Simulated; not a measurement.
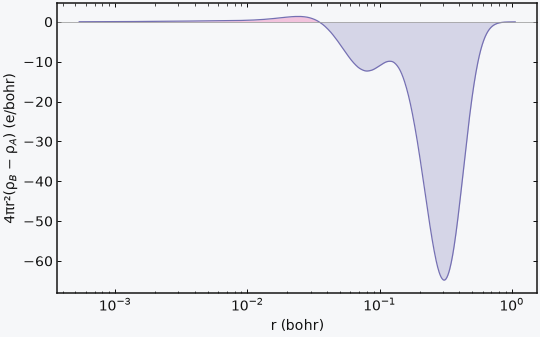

Two charge states of plutonium were computed: Pu⁴⁰⁺ in [Kr] 4d10 4f8 (high spin); Pu⁵⁸⁺ in [Kr]. Computed with the in-house radial solver: scalar-relativistic Kohn-Sham, LB94 model potential, spin-polarised, spherical densities, finite nucleus.

The plot shows the radial density of run B less that of run A; on the logarithmic r axis, areas aren't charges.

Which run is A and which is B? Where does the charge move?

A is Pu⁴⁰⁺ in [Kr] 4d10 4f8 (high spin); B is Pu⁵⁸⁺ in [Kr]. B holds hardly more charge than A anywhere and 18 electrons fewer where it is negative (most at r = 0.31 bohr), a net change of −18.

Of two timed runs behind this, the shorter took 0.34 s of wall time and the longer 0.45 s, on one thread (processor not recorded).
